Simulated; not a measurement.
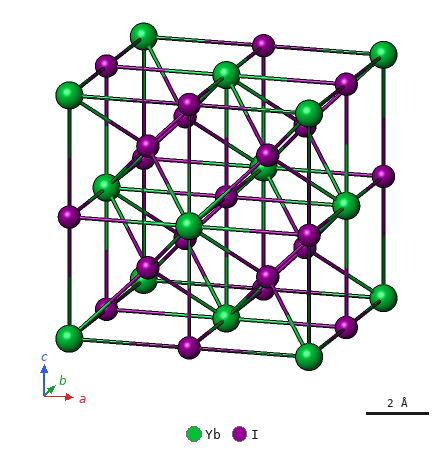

The crystal in a ball-and-stick representation, seen slightly off an axis. The lines enclose the conventional unit cell; boundary atoms appear with their images.

YbI3, D0₃ (BiF₃ or Fe₃Al type), space group Fm-3m (No. 225), a = 8.204 Å, b = 8.204 Å, c = 8.204 Å, α = 90.00°, β = 90.00°, γ = 90.00°. The structure was taken from a structure type filled with these elements by a generator (whether the compound takes this form wasn't checked). Earlier steps of the study, as a rule a relaxation of our own, may have changed the cell and positions, so they can lie some per cent off the listed ones. It was the input of a calculation with the program.

This one geometry was computed with an electronic-structure code (DFT, plane waves, PAW) at four levels of theory: PBEsol, PBE, r2SCAN and LDA.

Q: Which level gives the highest pressure at this volume, and what does that say about its equilibrium volume?

A: Highest: PBE (0.0 GPa) and r2SCAN (0.0 GPa), which points to the largest equilibrium volume. Lowest, with the smallest volume: LDA (-3.5 GPa). Levels within 0.5 GPa of each other can't be told apart.

Q: How does the band gap change with the level of theory?

A: All levels give a metal.

Q: Collect the results in a table.

A:
| level | cutoff (eV) | k-mesh of the run's cell | gap (eV) | pressure (GPa) |
| --- | --- | --- | --- | --- |
| PBEsol | 420 | 8×8×8 | metal | -2.3 |
| PBE | 420 | 8×8×8 | metal | 0.0 |
| r2SCAN | 500 | 8×8×8 | metal | 0.0 |
| LDA | 420 | 8×8×8 | metal | -3.5 |

Gaps are taken on the k-mesh, the band path or extra points of each run.

Wall-clock times with 4 atoms in the input: PBE single point, 5.3 s; PBEsol single point, 13 s; LDA single point, 15 s; r2SCAN single point, 56 s. They ran on 2 threads of Arm Neoverse V2. Launch command: `dft run input.yaml --threads 2 --pin off --max-ram 2662MiB --backend cpu --events-out ev --progress --plain --runs-dir out`. The times give a sense of scale, and aren't a controlled comparison. The hosts were shared, so the times are rough. The program was a development build.
